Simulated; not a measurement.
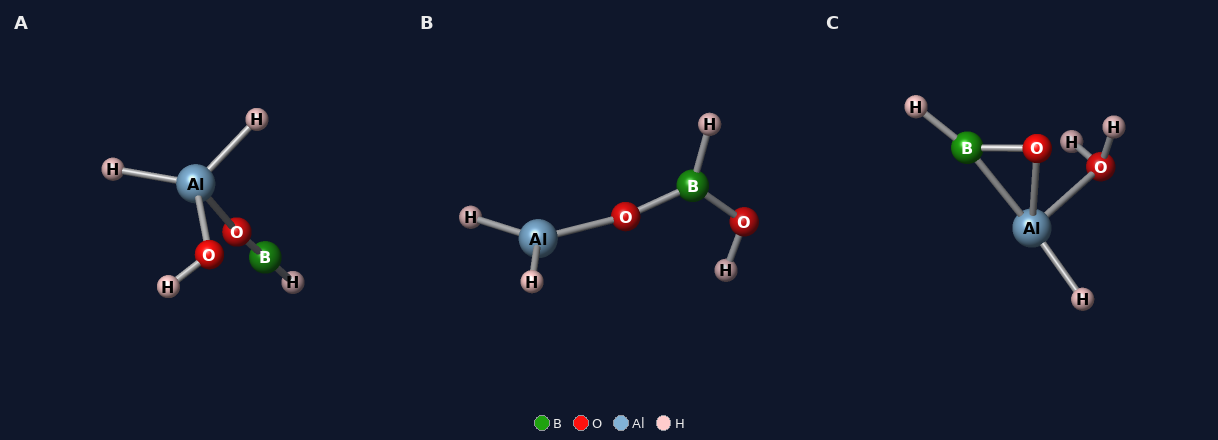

3 stationary structures of one formula. Geometries: PBE-D4/def2-SVP. Electronic energies: PBE-D4/def2-SVP, without zero-point energy. No frequency run is at hand to confirm each as a minimum. Each is one conformer, not always the lowest.

Rank them by energy, lowest first.

Answer. B is lowest (Cs); A lies 1.437 eV above it (C1), C lies 2.636 eV above it (C1).

Timing: 3 timed runs behind this (inputs of 8 atoms) took 9.5 to 35 s of wall time each, on 2 threads of Arm Neoverse V2. The hosts were shared, so the times are rough. The program was a development build.
